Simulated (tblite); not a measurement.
**Run report: CH$_{5}$NO$_{2}$Zn, molecular dynamics**

System: CH$_{5}$NO$_{2}$Zn, SMILES N[CH](O)[Zn][OH].
Method: IPEA1-xTB, R-SCC (tblite 0.8.0).

The geometry comes from this level: GFN2-xTB.

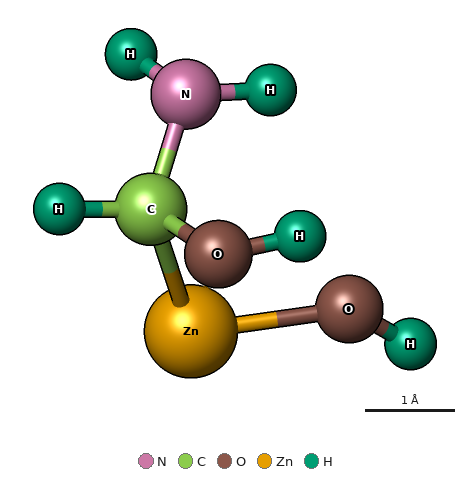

**Figure 1.** The input geometry (ball-and-stick view, seen at a tilt). Sticks mark near contacts. Bond lengths as drawn: C–H 1.09 Å, C–N 1.41 Å, C–O 1.38 Å, C–Zn 2.11 Å, H–N 1.01 Å, H–O 0.95 to 0.97 Å and O–Zn 1.83 Å.

Input (job.py):
```python
import json
import numpy as np
from ase.io import read
from tblite.ase import TBLite
from ase.units import kJ, mol as mol_
from ase.units import Debye
from ase import units
from ase.md.velocitydistribution import MaxwellBoltzmannDistribution, Stationary, ZeroRotation
from ase.md.verlet import VelocityVerlet

atoms = read("geom.xyz")
start = atoms.get_positions()

atoms.calc = TBLite(method="IPEA1-xTB", verbosity=0)
MaxwellBoltzmannDistribution(atoms, temperature_K=600, rng=np.random.default_rng(326))
Stationary(atoms)
ZeroRotation(atoms)
dyn = VelocityVerlet(atoms, timestep=1.0 * units.fs, trajectory="md.traj", logfile="-", loginterval=3)
dyn.run(60)
print(f"E: {atoms.get_potential_energy() / (kJ / mol_):.6f} kJ/mol")
print(f"Dipole: {np.linalg.norm(atoms.get_dipole_moment()) / Debye:.4f} D")
for a, q in zip(atoms, atoms.get_charges()):
    print(f"{a.symbol}{a.index + 1} {q:+.4f}")
print("Final positions (angstrom):")
for a in atoms:
    print(f"{a.symbol:<2} {a.x:12.6f} {a.y:12.6f} {a.z:12.6f}")
json.dump(dict(energy=atoms.get_potential_energy(), forces=atoms.get_forces().tolist(), dipole=atoms.get_dipole_moment().tolist(), charges=atoms.get_charges().tolist(),
               symbols=atoms.get_chemical_symbols(), start=start.tolist(), final=atoms.positions.tolist()), open("results.json", "w"))
```

File geom.xyz:
```
10

N     -0.437420     0.853400     1.071400
C     -0.322910    -0.529780     0.803810
O      0.988980    -0.964720     0.877030
Zn    -0.743090    -0.950460    -1.220710
O      0.456260     0.126380    -2.078380
H      0.081110     1.429160     0.417400
H     -1.390000     1.176550     1.159920
H     -0.897230    -1.102580     1.531110
H      1.548550    -0.321800     0.420110
H      0.715740     0.283830    -2.981700
```

Machine: 1 thread of Arm Neoverse V2, 24 GiB of memory available, shared host.

Command:
```bash
python job.py
```

Output:
```
Time[ps]      Etot[eV]     Epot[eV]     Ekin[eV]    T[K]
0.0000        -520.1645    -520.9710       0.8065   623.9
0.0030        -520.1427    -520.7454       0.6027   466.2
0.0060        -520.1386    -520.6404       0.5018   388.2
0.0090        -520.1520    -520.8049       0.6528   505.1
0.0120        -520.1496    -520.7775       0.6279   485.7
0.0150        -520.1348    -520.5610       0.4261   329.7
0.0180        -520.1409    -520.4556       0.3148   243.5
0.0210        -520.1530    -520.5665       0.4135   319.9
0.0240        -520.1532    -520.6513       0.4981   385.3
0.0270        -520.1427    -520.6215       0.4789   370.5
0.0300        -520.1574    -520.7236       0.5662   438.0
0.0330        -520.1575    -520.7088       0.5513   426.5
0.0360        -520.1403    -520.5235       0.3832   296.5
0.0390        -520.1484    -520.5659       0.4175   323.0
0.0420        -520.1560    -520.6846       0.5286   408.9
0.0450        -520.1446    -520.5664       0.4217   326.3
0.0480        -520.1324    -520.4325       0.3001   232.2
0.0510        -520.1454    -520.4599       0.3145   243.3
0.0540        -520.1544    -520.5353       0.3809   294.7
0.0570        -520.1481    -520.5395       0.3915   302.9
0.0600        -520.1410    -520.5589       0.4178   323.3
E: -50226.295773 kJ/mol
Dipole: 3.5048 D
N1 -0.2828
C2 +0.0906
O3 -0.2974
Zn4 +0.1754
O5 -0.4845
H6 +0.1718
H7 +0.1647
H8 +0.0502
H9 +0.2369
H10 +0.1752
Final positions (angstrom):
N     -0.451380     0.698115     0.791257
C     -0.235658    -0.656822     0.813058
O      1.052455    -0.994143     1.114086
Zn    -0.751802    -0.875399    -1.184008
O      0.400896     0.110786    -2.201274
H      0.058231     1.186188     0.086996
H     -1.520745     0.904006     0.721132
H     -0.881565    -1.231903     1.469501
H      1.567610    -0.183961     1.028284
H      0.425313     0.308402    -3.168978
```

Trajectory as extended XYZ (Å, eV, eV/Å), 21 frames, from step=0 to step=60:
```
10
Properties=species:S:1:pos:R:3:forces:R:3 step=0 time_fs=0.0 energy=-520.97096 temperature=623.9
N    -0.4374    0.8534    1.0714    0.2192  -0.7155  -0.3893
C    -0.3229   -0.5298    0.8038    0.7900  -0.0674   1.0778
O     0.9890   -0.9647    0.8770   -0.8382   0.5182  -0.5260
Zn   -0.7431   -0.9505   -1.2207    0.6779   0.7391  -0.0897
O     0.4563    0.1264   -2.0784   -0.7384  -0.7354   0.3059
H     0.0811    1.4292    0.4174    0.0293   0.0716  -0.0984
H    -1.3900    1.1765    1.1599   -0.2937   0.0788   0.0036
H    -0.8972   -1.1026    1.5311   -0.0698   0.0944  -0.3300
H     1.5486   -0.3218    0.4201    0.0433  -0.1629   0.0751
H     0.7157    0.2838   -2.9817    0.1804   0.1791  -0.0289
10
Properties=species:S:1:pos:R:3:forces:R:3 step=3 time_fs=3.0 energy=-520.74538 temperature=466.2
N    -0.4309    0.8326    1.0572   -3.1742   0.8169   0.0649
C    -0.3317   -0.5558    0.8053    0.9256   0.5782   1.5103
O     1.0139   -0.9487    0.9087   -1.8595  -0.2014  -0.1444
Zn   -0.7419   -0.9409   -1.2268    0.5342   0.5003   0.0703
O     0.4320    0.1056   -2.0755   -0.7680  -0.7087   0.8367
H     0.0967    1.4179    0.4296    0.1309   0.2313  -0.3739
H    -1.4589    1.1968    1.1469    3.0782  -1.1286  -0.3587
H    -0.9589   -1.0056    1.5936    0.6914  -0.5534  -0.8719
H     1.5453   -0.3881    0.3387    0.0953   0.1713  -0.0697
H     0.7632    0.2968   -2.9360    0.3462   0.2940  -0.6636
10
Properties=species:S:1:pos:R:3:forces:R:3 step=6 time_fs=6.0 energy=-520.64040 temperature=388.2
N    -0.4389    0.8156    1.0424    4.1544  -0.5245  -1.3899
C    -0.3332   -0.5775    0.8168    1.9581   1.5300   0.4600
O     1.0295   -0.9334    0.9389   -1.4775  -0.0049  -0.8587
Zn   -0.7401   -0.9306   -1.2328    0.2053   0.1345   0.3794
O     0.4044    0.0815   -2.0695    0.7036   0.2524  -1.6656
H     0.1184    1.4181    0.4178   -0.3329  -0.6089   0.3447
H    -1.3306    1.1440    1.1102   -3.9926   1.3980   0.3415
H    -0.9709   -0.9585    1.5920    0.1489  -1.4412   0.0124
H     1.5441   -0.4466    0.2603   -0.5650  -0.3723   0.7510
H     0.8287    0.3285   -2.9265   -0.8024  -0.3631   1.6253
10
Properties=species:S:1:pos:R:3:forces:R:3 step=9 time_fs=9.0 energy=-520.80489 temperature=505.1
N    -0.4315    0.7978    1.0210   -2.1991   0.7347   0.3801
C    -0.3215   -0.5889    0.8323    1.4368   1.0466   0.3094
O     1.0365   -0.9186    0.9654   -1.8774  -0.8279   0.0058
Zn   -0.7380   -0.9202   -1.2382   -0.2039  -0.3147   0.7487
O     0.3792    0.0580   -2.0699   -0.4613  -0.3232   1.0521
H     0.1211    1.3799    0.4222    0.3936   0.2689  -0.5798
H    -1.4115    1.1627    1.0901    1.4377  -0.6043  -0.1656
H    -0.9641   -1.0253    1.5830    0.3192  -0.8776  -0.1302
H     1.5069   -0.5272    0.2318    0.3408   0.2742  -0.2047
H     0.8471    0.3417   -2.8188    0.8135   0.6234  -1.4158
10
Properties=species:S:1:pos:R:3:forces:R:3 step=12 time_fs=12.0 energy=-520.77752 temperature=485.7
N    -0.4323    0.7836    1.0007   -2.8314   1.4212   0.4477
C    -0.2998   -0.5932    0.8501    0.3046  -0.1528   0.4837
O     1.0342   -0.9077    0.9910   -0.6513  -0.7332  -0.7286
Zn   -0.7362   -0.9102   -1.2427   -0.8232  -0.9167   1.2098
O     0.3536    0.0340   -2.0680    1.6173   1.1330  -1.4226
H     0.1464    1.3527    0.3896   -0.1981  -0.1862  -0.0360
H    -1.4346    1.1544    1.0613    2.3281  -0.8702  -0.2992
H    -0.9287   -1.1616    1.5606    0.6359   0.5307  -0.6279
H     1.4897   -0.5926    0.1991    0.2368   0.0388   0.3595
H     0.9054    0.3906   -2.7810   -0.6186  -0.2646   0.6136
10
Properties=species:S:1:pos:R:3:forces:R:3 step=15 time_fs=15.0 energy=-520.56095 temperature=329.7
N    -0.4456    0.7759    0.9829    4.2639  -1.1151  -0.0847
C    -0.2751   -0.5978    0.8707    0.1723   0.0094  -0.5807
O     1.0284   -0.9011    1.0128    0.9382  -0.8354  -1.2344
Zn   -0.7355   -0.9014   -1.2455   -1.3779  -1.4147   1.6508
O     0.3357    0.0155   -2.0721    2.1047   1.6086  -1.5810
H     0.1588    1.3128    0.3516   -0.4055  -0.3642   0.3512
H    -1.3304    1.0977    1.0113   -4.7971   1.7458   0.0434
H    -0.8496   -1.2623    1.4951   -0.5319   0.5698   0.3435
H     1.4942   -0.6517    0.1947    0.1597   0.0309   0.7352
H     0.9267    0.4261   -2.7162   -0.5265  -0.2351   0.3567
10
Properties=species:S:1:pos:R:3:forces:R:3 step=18 time_fs=18.0 energy=-520.45563 temperature=243.5
N    -0.4456    0.7653    0.9659   -3.7264   0.6107   1.1758
C    -0.2499   -0.6023    0.8874   -0.8426   0.0672  -1.1022
O     1.0272   -0.8991    1.0289    1.4860  -1.2885   0.0812
Zn   -0.7366   -0.8945   -1.2462   -1.5849  -1.6514   1.7944
O     0.3279    0.0047   -2.0837    0.8052   0.6992  -0.1706
H     0.1454    1.2529    0.3308    0.3988   0.7023  -0.6595
H    -1.4621    1.1262    0.9582    2.6735  -1.0303  -0.1542
H    -0.8114   -1.3146    1.4545   -0.9859   0.5588   0.6919
H     1.5191   -0.7048    0.2398    0.7576   0.4389  -0.4420
H     0.9208    0.4555   -2.6364    1.0187   0.8931  -1.2149
10
Properties=species:S:1:pos:R:3:forces:R:3 step=21 time_fs=21.0 energy=-520.56654 temperature=319.9
N    -0.4622    0.7579    0.9544   -0.5730   0.8125  -0.3004
C    -0.2307   -0.6068    0.8966   -1.8512  -0.3455  -0.7747
O     1.0344   -0.9038    1.0442    2.2869  -1.1883  -0.5099
Zn   -0.7398   -0.8898   -1.2446   -1.4502  -1.5858   1.6838
O     0.3267   -0.0006   -2.0982    2.9110   2.4162  -1.9775
H     0.1480    1.2356    0.2753   -0.6418  -0.0978   0.6036
H    -1.4366    1.0922    0.8945    0.8685  -0.4735  -0.0421
H    -0.8473   -1.3134    1.4662   -0.0101   1.1259   0.0543
H     1.5939   -0.7254    0.2677   -0.3271   0.2587   0.5444
H     0.9652    0.5320   -2.6279   -1.2129  -0.9223   0.7186
10
Properties=species:S:1:pos:R:3:forces:R:3 step=24 time_fs=24.0 energy=-520.65129 temperature=385.3
N    -0.4793    0.7535    0.9424    3.2445  -0.6613   0.0607
C    -0.2238   -0.6129    0.8999   -1.0562   0.3537  -1.0520
O     1.0529   -0.9151    1.0576    0.8589  -1.1796   0.3487
Zn   -0.7448   -0.8871   -1.2407   -0.8149  -1.1174   1.2708
O     0.3391    0.0055   -2.1216    0.4438   0.3487   0.0640
H     0.1104    1.2201    0.2575    0.0301   0.2706   0.1917
H    -1.3925    1.0350    0.8201   -3.2284   0.7360  -0.2636
H    -0.8908   -1.2267    1.4893    0.1582   0.1719   0.2789
H     1.6502   -0.7209    0.3284   -0.2859   0.4099  -0.0539
H     0.9371    0.5555   -2.5847    0.6498   0.6675  -0.8453
10
Properties=species:S:1:pos:R:3:forces:R:3 step=27 time_fs=27.0 energy=-520.62154 temperature=370.5
N    -0.4832    0.7469    0.9301   -3.2142   1.0644  -0.5519
C    -0.2245   -0.6169    0.8957   -0.0328   0.5080  -0.9557
O     1.0759   -0.9327    1.0728   -0.9556  -0.9282   0.7925
Zn   -0.7509   -0.8859   -1.2351   -0.1355  -0.6558   0.7891
O     0.3553    0.0146   -2.1458    0.6002   0.5937  -0.0106
H     0.0748    1.2298    0.2523    0.4749   0.6424  -0.4088
H    -1.5304    1.0155    0.7375    3.1977  -0.9909   0.7718
H    -0.9212   -1.1242    1.5356    0.2851  -0.6764   0.3190
H     1.6847   -0.6804    0.3844   -0.0558   0.5460  -0.5040
H     0.9422    0.6178   -2.5956   -0.1641  -0.1031  -0.2412
10
Properties=species:S:1:pos:R:3:forces:R:3 step=30 time_fs=30.0 energy=-520.72359 temperature=438.0
N    -0.5015    0.7463    0.9141    2.0462   0.8770  -1.1567
C    -0.2258   -0.6176    0.8854    0.4417  -0.0338   0.2754
O     1.0945   -0.9549    1.0914   -1.1946   0.1636  -0.6866
Zn   -0.7572   -0.8855   -1.2286    0.4408  -0.2217   0.3700
O     0.3743    0.0267   -2.1698    0.7840   1.0143  -0.1613
H     0.0682    1.2815    0.2281   -0.4691  -0.4989   0.8242
H    -1.4589    0.9293    0.7104   -1.1326   0.2822   0.0496
H    -0.9224   -1.0727    1.6020    0.8831  -0.5377  -0.5162
H     1.7044   -0.5993    0.4103   -0.8728  -0.0531   0.6175
H     0.9402    0.6755   -2.6321   -0.9267  -0.9919   0.3841
10
Properties=species:S:1:pos:R:3:forces:R:3 step=33 time_fs=33.0 energy=-520.70881 temperature=426.5
N    -0.5087    0.7504    0.8924    0.8723  -0.4601   0.1852
C    -0.2236   -0.6183    0.8764    1.3515  -0.2106   0.6231
O     1.1061   -0.9765    1.1070   -2.3554   0.5769  -0.6378
Zn   -0.7629   -0.8855   -1.2214    0.8938   0.1007   0.0280
O     0.3962    0.0425   -2.1934   -1.5035  -1.5943   1.8522
H     0.0358    1.3053    0.2559    0.4349   0.2800  -0.4057
H    -1.4795    0.8611    0.6867   -0.9565   0.5088   0.0307
H    -0.8580   -1.0698    1.6317    0.0988  -0.6328  -0.3746
H     1.6645   -0.5161    0.4746    0.2469   0.1562  -0.0381
H     0.8817    0.6765   -2.6559    0.9173   1.2753  -1.2629
10
Properties=species:S:1:pos:R:3:forces:R:3 step=36 time_fs=36.0 energy=-520.52351 temperature=296.5
N    -0.5098    0.7519    0.8713   -3.0052  -0.4622  -0.1652
C    -0.2120   -0.6205    0.8717    1.4073  -0.2452   0.5025
O     1.1057   -0.9948    1.1186   -1.8274   1.5188  -1.3626
Zn   -0.7675   -0.8853   -1.2143    1.1164   0.2327  -0.2427
O     0.4125    0.0529   -2.2094    0.0559   0.7427   0.1135
H     0.0312    1.3449    0.2590    0.0784  -0.0746  -0.3110
H    -1.5813    0.8397    0.6640    3.3266   0.2006   0.6777
H    -0.7856   -1.1197    1.6300   -0.7449  -0.4084  -0.1568
H     1.6378   -0.4242    0.5445    0.4657  -0.2645   0.2487
H     0.8636    0.7367   -2.7508   -0.8728  -1.2399   0.6959
10
Properties=species:S:1:pos:R:3:forces:R:3 step=39 time_fs=39.0 energy=-520.56591 temperature=323.0
N    -0.5245    0.7504    0.8498    4.4166  -0.8198   0.5405
C    -0.1911   -0.6246    0.8710    0.0800  -0.5463   0.8243
O     1.0956   -1.0049    1.1232   -0.5815   2.1819  -1.5868
Zn   -0.7705   -0.8849   -1.2074    1.2210   0.3186  -0.4213
O     0.4276    0.0654   -2.2233   -0.8633  -0.4604   1.0855
H     0.0329    1.3745    0.2393   -0.4675  -0.9938   0.5087
H    -1.4661    0.8398    0.6882   -3.4569   0.6933  -0.5340
H    -0.7686   -1.1986    1.6077   -0.4482   0.5409  -0.7585
H     1.6483   -0.3564    0.6345    0.1680  -0.8167   0.5135
H     0.7929    0.7212   -2.8093   -0.0683  -0.0977  -0.1719
10
Properties=species:S:1:pos:R:3:forces:R:3 step=42 time_fs=42.0 energy=-520.68461 temperature=408.9
N    -0.5207    0.7433    0.8314   -1.1673  -1.7987   1.4135
C    -0.1697   -0.6320    0.8754   -1.3044   0.3115  -0.1794
O     1.0820   -1.0042    1.1198   -0.0675   0.8303  -0.3347
Zn   -0.7720   -0.8840   -1.2012    1.2130   0.2745  -0.5766
O     0.4384    0.0756   -2.2313   -1.1248  -0.8434   1.4707
H     0.0097    1.3383    0.2448    0.8451   0.5069  -0.9340
H    -1.5367    0.8885    0.6865    1.2113  -0.1973   0.2075
H    -0.7928   -1.2385    1.5283   -0.4179   0.4903  -0.2956
H     1.6804   -0.3466    0.7607    0.6167   0.0941  -0.2172
H     0.7130    0.6966   -2.8853    0.1958   0.3320  -0.5541
10
Properties=species:S:1:pos:R:3:forces:R:3 step=45 time_fs=45.0 energy=-520.56635 temperature=326.3
N    -0.5183    0.7268    0.8206   -1.3202   0.0332   0.0472
C    -0.1571   -0.6370    0.8785   -1.9899   1.4484  -1.2114
O     1.0687   -0.9983    1.1141    1.4923   0.4245   0.1698
Zn   -0.7719   -0.8828   -1.1957    1.0981   0.1629  -0.7120
O     0.4433    0.0820   -2.2325   -0.5227   0.8457  -0.5919
H     0.0358    1.3204    0.1956   -0.3164  -0.5632   0.3062
H    -1.5646    0.9267    0.6918    2.7176  -0.7414   0.3110
H    -0.8531   -1.2399    1.4250   -0.2768  -0.0252   0.3687
H     1.7510   -0.3418    0.8762   -0.5677  -0.3322  -0.1284
H     0.6464    0.6865   -2.9896   -0.3142  -1.2527   1.4408
10
Properties=species:S:1:pos:R:3:forces:R:3 step=48 time_fs=48.0 energy=-520.43252 temperature=232.2
N    -0.5196    0.7086    0.8113    5.9683  -0.7494   0.3342
C    -0.1590   -0.6325    0.8737   -2.4001   0.8490  -0.9089
O     1.0625   -0.9906    1.1095    1.0873  -0.6681   0.6312
Zn   -0.7703   -0.8814   -1.1911    1.0059   0.1080  -0.8057
O     0.4448    0.0913   -2.2345   -1.1236  -1.1091   2.0667
H     0.0469    1.2668    0.1618   -0.2503  -0.3718   0.4807
H    -1.4335    0.9180    0.7168   -4.7916   0.7506  -0.4313
H    -0.9292   -1.2368    1.3476    0.7444   0.1970   0.3272
H     1.7822   -0.3571    0.9768   -0.6082   0.1898  -0.3893
H     0.5616    0.5969   -3.0071    0.3679   0.8039  -1.3048
10
Properties=species:S:1:pos:R:3:forces:R:3 step=51 time_fs=51.0 energy=-520.45988 temperature=243.3
N    -0.4976    0.6882    0.8040   -2.7223   1.2202   0.9038
C    -0.1771   -0.6223    0.8621   -0.9047  -0.5227  -0.6875
O     1.0616   -0.9864    1.1080   -0.3823  -1.4041   0.5994
Zn   -0.7674   -0.8798   -1.1876    0.8896  -0.0087  -0.8816
O     0.4408    0.0967   -2.2284   -0.8196   0.2233  -0.1779
H     0.0460    1.1935    0.1533    0.7327   1.0641  -0.9230
H    -1.5353    0.9348    0.7213    2.5486  -0.7982   0.1535
H    -0.9514   -1.2222    1.3018    0.4573  -0.2376   0.6897
H     1.7681   -0.3529    1.0452    0.0423   0.8999  -0.5160
H     0.4992    0.5427   -3.0889    0.1583  -0.4363   0.8395
10
Properties=species:S:1:pos:R:3:forces:R:3 step=54 time_fs=54.0 energy=-520.53529 temperature=294.7
N    -0.4855    0.6758    0.8006   -0.4542   3.4531  -0.7828
C    -0.2016   -0.6159    0.8457    0.8556  -2.1838  -0.3291
O     1.0598   -0.9887    1.1096    0.0966   0.0356   0.1695
Zn   -0.7633   -0.8782   -1.1852    0.8191  -0.0795  -0.8891
O     0.4321    0.1022   -2.2218   -0.8269   0.1587  -0.3550
H     0.0831    1.1855    0.0976   -0.8371  -0.2630   0.9142
H    -1.4924    0.9017    0.7325    1.1318  -0.1418  -0.0587
H    -0.9365   -1.2266    1.3144   -0.0807  -0.3444   0.8091
H     1.7422   -0.2879    1.0707   -0.9246  -0.3040  -0.3863
H     0.4539    0.4671   -3.1220    0.2205  -0.3309   0.9081
10
Properties=species:S:1:pos:R:3:forces:R:3 step=57 time_fs=57.0 energy=-520.53952 temperature=302.9
N    -0.4732    0.6819    0.7943    2.7256   1.4698   0.5915
C    -0.2210   -0.6252    0.8273    0.6668  -3.3323   0.6559
O     1.0578   -0.9916    1.1122   -0.7067   0.0173  -0.1485
Zn   -0.7581   -0.8768   -1.1841    0.8307  -0.0690  -0.8391
O     0.4189    0.1081   -2.2152   -0.9118  -0.7648   2.0637
H     0.0683    1.1707    0.0977    0.0872   0.3606  -0.1162
H    -1.4129    0.8684    0.7365   -3.4442   1.0662  -0.2896
H    -0.9201   -1.2515    1.3892    0.3568   0.6276   0.0003
H     1.6532   -0.2360    1.0626    0.1005   0.0546  -0.3068
H     0.4275    0.3712   -3.1061    0.2953   0.5700  -1.6112
10
Properties=species:S:1:pos:R:3:forces:R:3 step=60 time_fs=60.0 energy=-520.55887 temperature=323.3
N    -0.4514    0.6981    0.7913   -4.0580   0.9902   0.9674
C    -0.2357   -0.6568    0.8131    0.4214  -1.4544   0.6759
O     1.0525   -0.9941    1.1141   -0.4091   0.4311  -0.3930
Zn   -0.7518   -0.8754   -1.1840    0.7805  -0.1368  -0.7569
O     0.4009    0.1108   -2.2013   -0.7820   0.0215  -1.4718
H     0.0582    1.1862    0.0870    0.3513   0.4563  -0.6542
H    -1.5208    0.9040    0.7211    3.2086  -0.2714   0.1097
H    -0.8816   -1.2319    1.4695   -0.2845   0.3936  -0.1125
H     1.5676   -0.1840    1.0283    0.5730  -0.1922  -0.1760
H     0.4253    0.3084   -3.1690    0.1989  -0.2378   1.8115
```

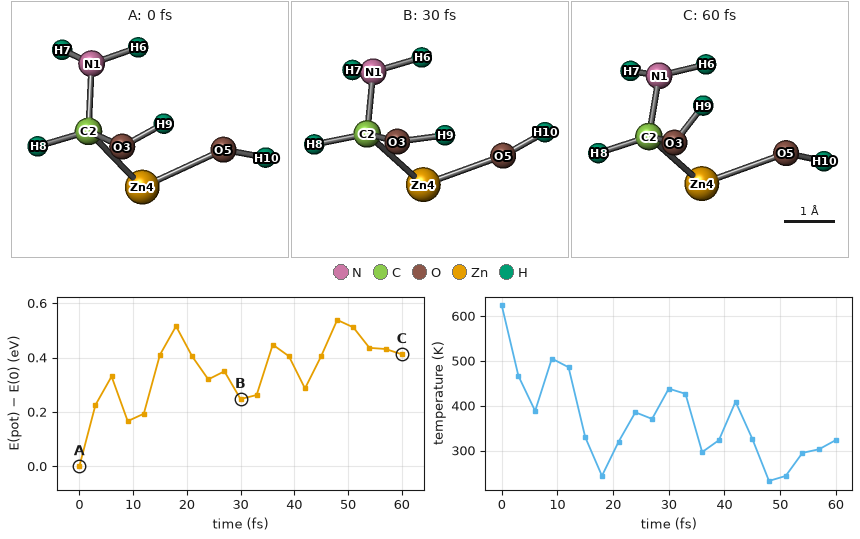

**Figure 2.** Frames of the molecular dynamics (ball-and-stick, seen at a tilt) above the curves, on which the letters mark them. The trajectory kept here has 21 frames over 60 fs. The temperature starts at 624 K, ranges from 232 to 624 K and averages 329 K over the second half. The potential energy ends 0.412 eV above its first value. After an unweighted best fit of the last frame on the first, the root-mean-square displacement is 0.31 Å, and H9 has moved furthest (0.61 Å).

Key numbers:

```csv
quantity,value
outcome,finished
mean temperature over the second half,329 K
trajectory,"21 frames kept, 60 fs"
potential energy (last step),−19.130186 hartree
largest force (last step),4.288 eV/Å
dipole moment (last step),3.50 D
wall time,0.78 s
peak memory,0.11 GiB
```

Settings chosen away from the usual ones: time_step. So short a trajectory is not equilibrated.
